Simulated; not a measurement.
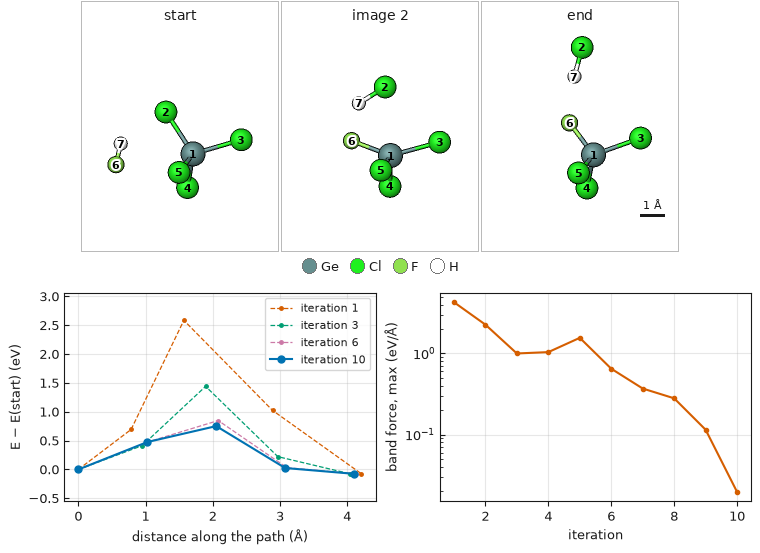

A search for the minimum-energy path of GeHCl4F, made up at the start of GeCl4 and HF by the nudged elastic band. Images are numbered from 0 (start) to 4 (end). The plot follows the band through its iterations. Style: ball-and-stick. Shown at a tilt.

The calculation used RKS B3LYP/def2-SVP. Set-up: 3 movable images; no climbing image; force threshold 0.03 eV/Å; iteration limit 60; starting path through a guess of the saddle point.

**Judge this run.**

The run is converged, with reservations. The band converged in 10 iterations. The largest component of the band force went from 4.3 to 0.02 eV/Å. No image climbed, so unless symmetry puts the highest image on the saddle point, the true maximum along this path can be higher. So few images resolve the path coarsely. The first iteration put the highest image at 2.59 eV. The highest point, image 2, lies 0.75 eV above the start and 0.83 eV above the end; the end is at −0.08 eV relative to the start.

Limits of the set-up: the start holds two separate molecules, 2.4 Å apart at their closest, whose relative position is a soft coordinate and is computed without a dispersion correction.

Cost: the B3LYP/def2-SVP path search behind this (7 atoms in its input) took 86 s of wall time on 4 threads of Arm Neoverse V1, with a peak memory of 0.39 GiB. Launch command: `dft run input.yaml --threads 4 --pin off --max-ram 5120MiB --backend cpu --events-out ev --progress --plain --runs-dir out`. The host was shared, so the time is rough. The program was a development build.
